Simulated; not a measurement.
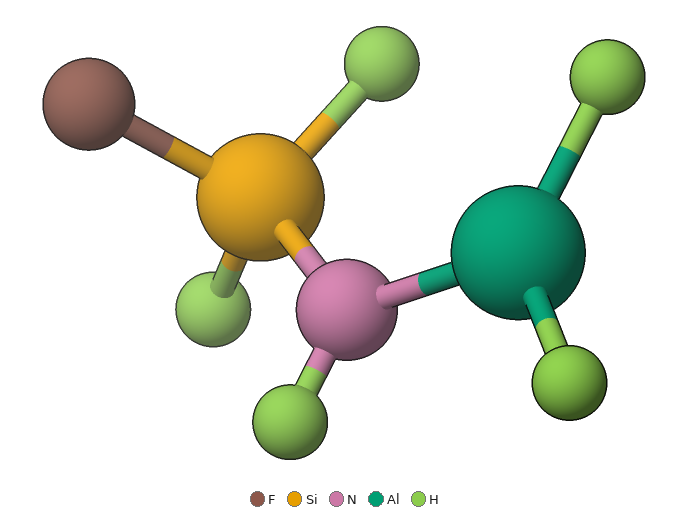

The picture shows the input geometry.

Input:

```yaml
crystal:
  periodic: [false, false, false]
  atoms:
    - {symbol: F, position_ang: [-1.183527, 1.367000, -1.708181]}
    - {symbol: Si, position_ang: [0.076642, 1.161073, -0.739337]}
    - {symbol: N, position_ang: [0.300464, -0.478427, -0.321192]}
    - {symbol: Al, position_ang: [-0.169839, -1.324869, 1.183734]}
    - {symbol: H, position_ang: [1.241075, 1.690078, -1.488132]}
    - {symbol: H, position_ang: [-0.200740, 1.922836, 0.498968]}
    - {symbol: H, position_ang: [0.732644, -1.045894, -1.039961]}
    - {symbol: H, position_ang: [0.153624, -2.869628, 1.281355]}
    - {symbol: H, position_ang: [-0.861744, -0.468569, 2.315444]}
basis:
  gaussian: {orbitals: def2-SVP}
hamiltonian: {xc: {name: BLYP}}
md: {timestep: 1 fs, n_steps: 30, ensemble: nvt_nose_hoover, temperature: 1000, initial_velocities: maxwell_boltzmann, seed: 174}
```

It was started with:

```sh
dft run in.yaml --threads 2 --pin off --events-out ev --progress --plain --max-ram 4352MiB
```

What the program printed (its end):

```
mean field -18756.08837095 eV, -689.2735342992 hartree, gradient 2.5e-5 eV, S^2 0.000000; 1 other end points of the search recorded, 0 dependent functions left out
the calculation of the forces begins
reference -18756.08873320 eV, -689.2735476114 hartree; 24, 24 occupied and 65, 65 virtual orbitals, 999 factors
md step    30: t =    30.00 fs  T =   413.0 K  F+E_penalty+E_count = -18756.08837095 eV  E_kin = 0.373674 eV  conserved = -18755.72895573 eV  (28 SCF iters)
Total energy: -18756.08873320 eV, -689.2735476114 hartree
Atom 0 at    -1.297790     1.494388    -1.815910 Å, force     1.488611    -0.869721     1.905941 eV/Å
Atom 1 at     0.074650     1.166795    -0.756431 Å, force    -1.588773    -0.844224    -1.152619 eV/Å
Atom 2 at     0.486109    -0.509120    -0.281360 Å, force    -1.272619     0.673718     1.027431 eV/Å
Atom 3 at    -0.189216    -1.406952     1.258092 Å, force     0.638699     0.294172    -1.553393 eV/Å
Atom 4 at     1.035753     1.774565    -1.615473 Å, force     1.318571     0.304373    -0.729453 eV/Å
Atom 5 at     0.028795     1.889209     0.503269 Å, force    -0.579415     0.422254     0.602473 eV/Å
Atom 6 at     1.004830    -1.021945    -0.980415 Å, force     0.186424    -0.500190    -0.671643 eV/Å
Atom 7 at    -0.305001    -3.014370     1.311698 Å, force     0.105107     0.331375     0.009297 eV/Å
Atom 8 at    -0.551448    -0.335359     2.311435 Å, force    -0.296606     0.188243     0.561967 eV/Å
Dipole moment:     0.307637    -0.379716     0.224194 e Å
```

Self-consistency was reached.

The run behind this (9 atoms in its input) took 37 s (wall time) on 2 threads of Arm Neoverse V2. The host was shared with other jobs. The program was a development build.
